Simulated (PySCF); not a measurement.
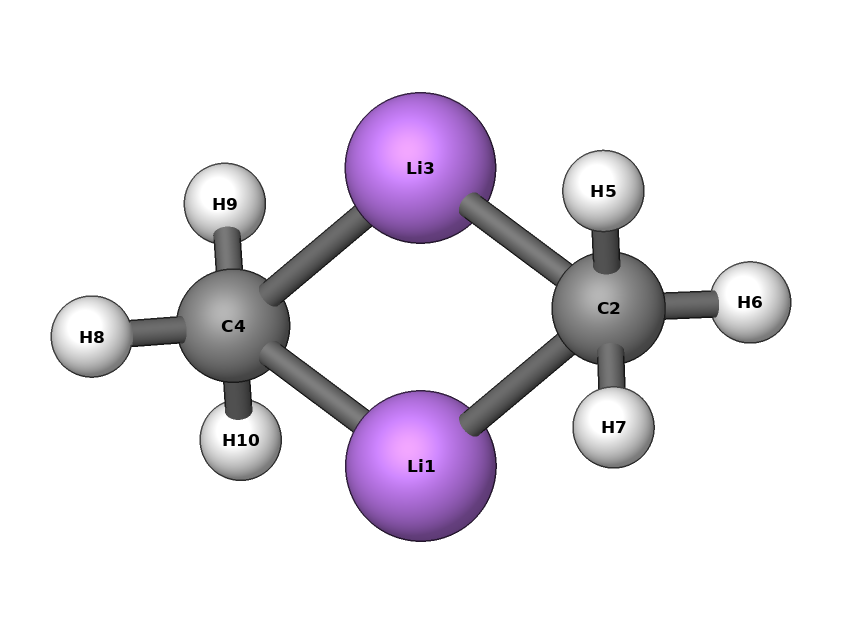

Computed geometry: PBE0-D3(BJ)/def2-SVP optimisation. No frequency run is at hand to confirm it as a minimum. Level of theory: GIAO PBE0/pcSseg-1 NMR shielding, non-relativistic, gas phase (PySCF 2.14.0). Principal shieldings σ11 ≤ σ22 ≤ σ33, span Ω = σ33 − σ11, skew κ = 3(σiso − σ22)/Ω.

Give the shielding tensors of the C atoms.

| atom | σ11 | σ22 | σ33 | σiso | Ω | κ |
| --- | --- | --- | --- | --- | --- | --- |
| C2, C4 | 198.9 | 204.2 | 215.0 | 206.0 | 16.1 | 0.34 |

Shieldings and span in ppm.

The PBE0/pcSseg-1 NMR shielding run behind this (10 atoms in its input) took 3.3 s of wall time on one thread (processor not recorded).
